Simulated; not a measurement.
HfCS2O (slab)

The calculation's input:

```
crystal:
  lattice:
    - [3.5128937073, 0.0, 0.0]
    - [-1.7564468537, 3.0422551913, 0.0]
    - [0.0, 0.0, 21.6900032732]
  atoms:
    - { symbol: Hf, position: [0.0, 0.0, 0.2568004055] }
    - { symbol: S, position: [0.3333333333, 0.6666666667, 0.329184057] }
    - { symbol: S, position: [0.3333333333, 0.6666666667, 0.1844167541] }
    - { symbol: O, position: [0.5, 1.3333333333, 0.4628862037] }
    - { symbol: C, position: [0.5, 1.3333333333, 0.5159060205] }
basis:
  ecutwfc: 420
kpoints:
  mp_grid: { grid: [9, 9, 1] }
hamiltonian:
  xc: pbe
  pseudopotentials: { kind: paw, paw: { folder: soft_1 } }
  dispersion: d3bj
scf:
  occupations: { method: gaussian, width: 0.05 }
output:
  forces: true
  eigenvalues: true
  write_density: true
  write_potential: true
  elf: true
  volumetric_format: npy
efield:
  axis: 3
  dipole_correction: true
  ramp_width: 0.04
```

Run with:

```sh
dft run input.yaml --threads 1 --pin off --max-ram 3072MiB --backend cpu --events-out ev --progress --plain --runs-dir out
```

A point of a scan over the structure, not its minimum; not relaxed (largest force 1.6 eV/Å); PAW files of the earlier set (soft_1).

Theory: DFT PBE+D3(BJ), scalar-relativistic, plane waves, PAW.

Core electrons are frozen (PAW), and the valence fields are smoothed inside the atomic spheres.

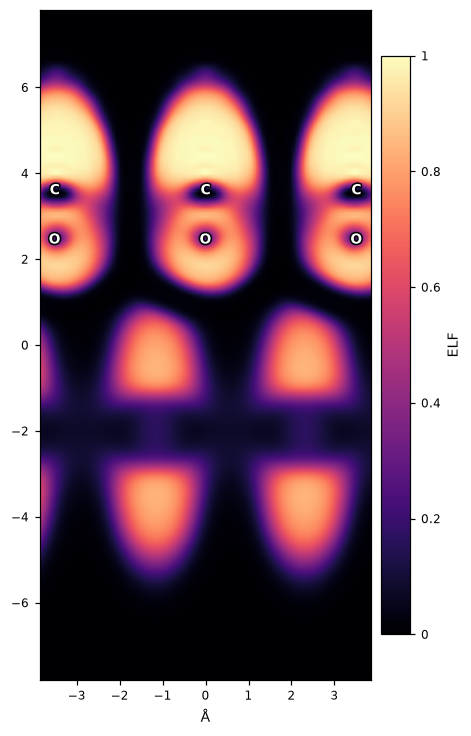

Figure 1. ELF on the (010) plane of the calculation cell, a cut from vacuum to vacuum.

### Read the bonding off the picture.

The section cuts through O and C sites.
C–O (1.15 Å): the ELF peaks at about 0.85 between the atoms (inside overlapping PAW spheres, so only a guide) (a short, multiple covalent bond).
The ELF also peaks beside O, away from the bonds: lone-pair regions.

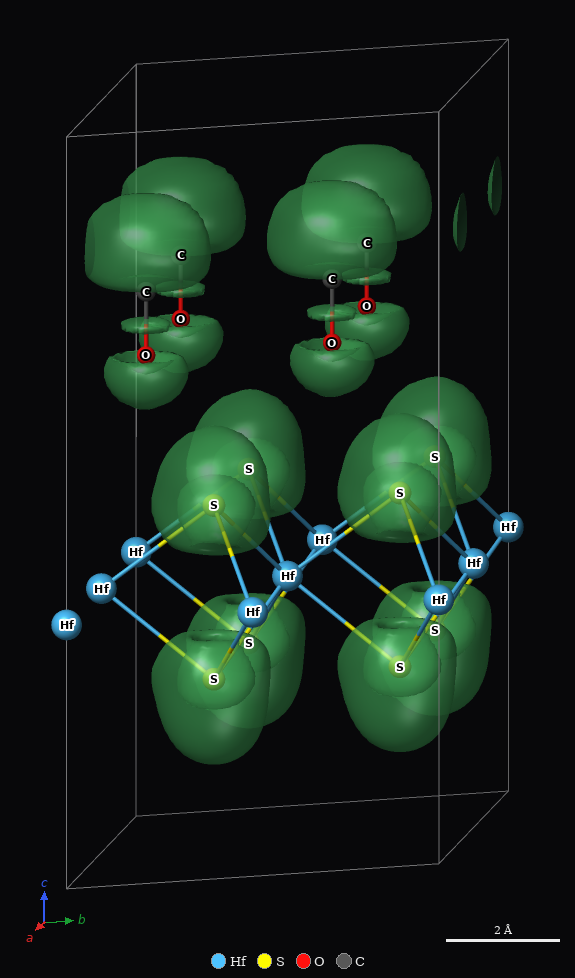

Figure 2. Isosurface of the electron localisation function at 0.8 (green), seen slightly off an axis. Only the valence region is drawn (cores and ρ < 0.01 e/Å³ removed). Sticks mark near contacts.

### Describe the localisation domains.

At this value the surface marks out one region between bonded C–O atoms (shared pairs), one lobe on C, pointing away from the bonds (lone pairs), one lobe on O, pointing away from the bonds (lone pairs, which may merge into one lobe) and two regions wrapped around S (the valence shell of each), counted in one cell of 5 atoms. Counts are for one cell; the picture repeats the cell along the surface. Along the contacts the grid gives the following. Hf–S (2.56 Å): the ELF peaks at about 0.85 in the valence shell of S, 0.8 Å from its nucleus, and is about 0.45 at the midpoint.

### Does the calculation make it a metal, or give it a gap?

It is gapped, with a Kohn–Sham gap of 1.1 eV on the k-point mesh, an upper bound to the gap of this method.

The PBE+D3(BJ) single point behind this (5 atoms in its input) took 42 s of wall time on one thread of Arm Neoverse V1, with a peak memory of 0.51 GiB. The host was shared, so the time is rough. The program was a development build.
